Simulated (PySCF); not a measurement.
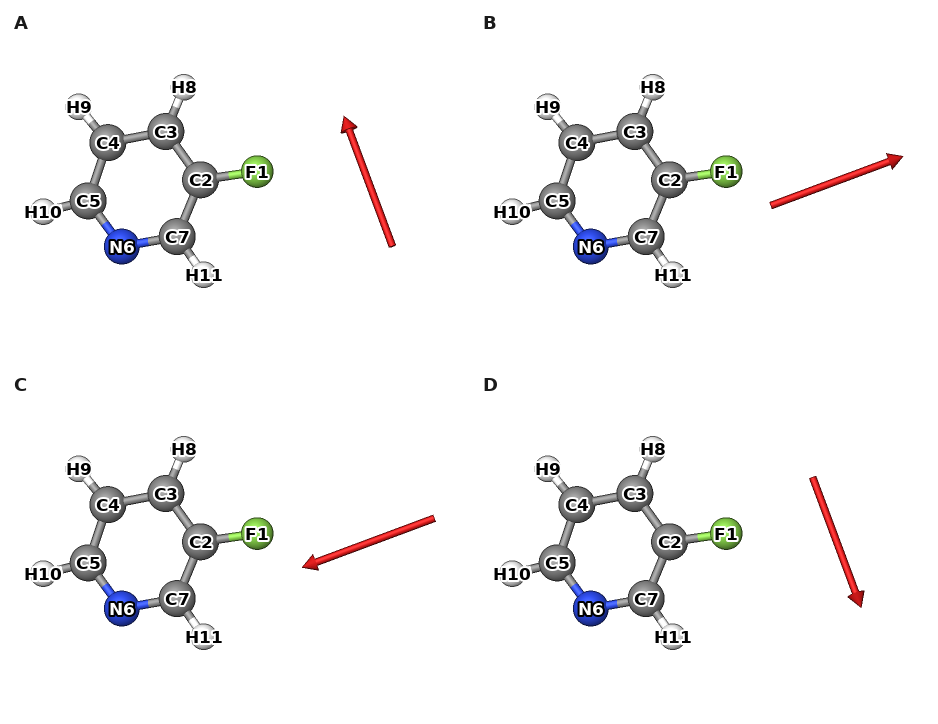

The same molecule four times, each with an arrow. Computed geometry: GFN2-xTB optimisation. No frequency run is at hand to confirm it as a minimum. Properties computed with PBE0/def2-SVPD, gas phase (PySCF 2.14.0).

Which arrow points along the dipole moment, from the negative to the positive end?

A. The dipole moment is 2.04 D; it points from the side of H11 to the side of H9 (the outermost atoms at the two ends).

Cost: the TDDFT PBE0/def2-SVPD run behind this (11 atoms in its input) took 22 s of wall time on one thread (processor not recorded).
